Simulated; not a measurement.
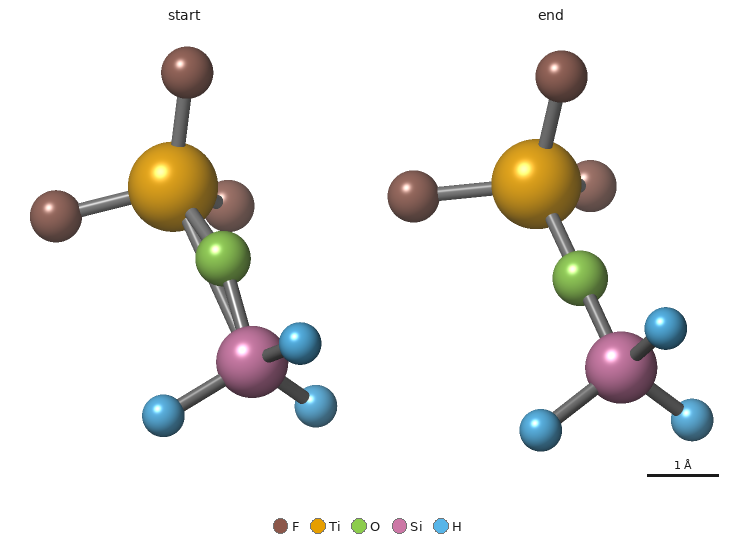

The structure of TiSiH₃OF₃ before (left) and after (right) a relaxation, at one scale.

Style: ball-and-stick. Shown from a free direction.

The start comes from GFN2-xTB.

Theory: RKS PBE0-D4/def2-TZVP.

Input file:
```yaml
crystal:
  periodic: [false, false, false]
  atoms:
    - {symbol: F, position_ang: [2.418600, -1.559990, 0.031590]}
    - {symbol: Ti, position_ang: [1.128100, -0.789540, -0.780450]}
    - {symbol: F, position_ang: [1.686370, 0.432230, -1.836010]}
    - {symbol: F, position_ang: [0.178650, -1.904790, -1.660290]}
    - {symbol: O, position_ang: [0.146440, -0.067730, 0.393900]}
    - {symbol: Si, position_ang: [-1.141140, 0.804010, 0.868730]}
    - {symbol: H, position_ang: [-2.341060, 0.074490, 0.416230]}
    - {symbol: H, position_ang: [-1.018700, 2.129420, 0.231970]}
    - {symbol: H, position_ang: [-1.057240, 0.881900, 2.334330]}
basis:
  gaussian: {orbitals: def2-TZVP}
hamiltonian: {xc: pbe0, dispersion: d4}
relax: {f_tol: 0.005, max_steps: 150}
```

Command:
```bash
dft run in.yaml --threads 4 --pin off --events-out ev --progress --plain --max-ram 11315MiB
```

### Describe what moved and what it gained.

The largest move after the best rigid fit is that of O5, 0.41 Å. Largest moves by element: O 0.41 Å, F 0.34 Å, H 0.34 Å, Ti 0.11 Å, Si 0.09 Å. Among the contacts that change: Ti2–Si6 3.226 → 3.413 Å, Ti2–O5 1.692 → 1.759 Å, F1–Ti2 1.708 → 1.750 Å, O5–Si6 1.626 → 1.654 Å. Among the angles between lasting bonds that change: Ti2–O5–Si6 153.0° → 179.5°, O5–Si6–H9 105.9° → 108.5°, F1–Ti2–F3 111.7° → 109.6°. The energy falls by 6.20 kcal/mol in 9 accepted moves (11 points after the start). Largest force component: 1.4 eV/Å at the start, 0.00092 eV/Å at the end. The line search rejected the trial steps at points 5, 7 of the run, counted from 0.

Cost: the PBE0-D4/def2-TZVP relaxation behind this (9 atoms in its input) took 69 s of wall time on 4 threads of Arm Neoverse V2. The host was shared with other jobs. The program was a development build.
